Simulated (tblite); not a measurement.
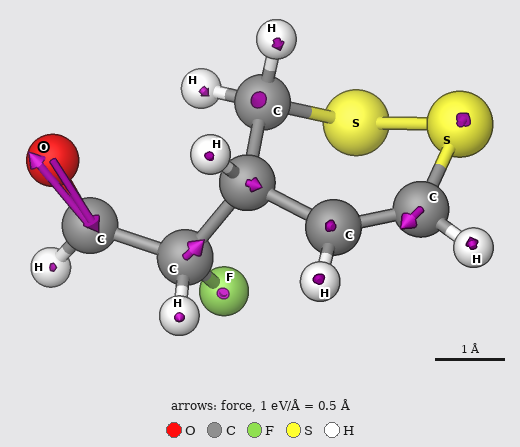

Starting geometry of C6H7FOS2 with the computed forces as purple arrows. The picture is a ball-and-stick view, seen at a tilt.

All numbers below come from tblite, GFN2-xTB geometry optimisation, gas phase. 

Question: What follows when this structure is relaxed?

Answer: It isn't relaxed: the largest force vector, on a C atom, is 3.03 eV/Å. The final displacements have little in common with the starting forces (cosine between the two patterns 0.10). An H atom moves most after the best rigid fit: 0.79 Å. Largest moves by element: H 0.79 Å, S 0.50 Å, O 0.32 Å, F 0.29 Å, C 0.19 Å. Some distances before and after: C–O 1.236 → 1.197 Å, C–C 1.536 → 1.502 Å, C–S 1.727 → 1.751 Å, C–C 1.494 → 1.512 Å. Bond angles that change, for instance: S–C–H 115.7° → 110.7°, O–C–H 119.5° → 122.8°, H–C–H 106.0° → 109.2°. Among other motions, torsion angles change about C–C by about 30°. After 92 geometry steps the energy has fallen by 4.81 kcal/mol.

Run time: the GFN2-xTB geometry optimisation behind this (17 atoms in its input) took 2.3 s on one thread of Intel Xeon at 2.5 GHz, with a peak memory of 0.18 GiB. The host was shared with other jobs, which can slow a run.
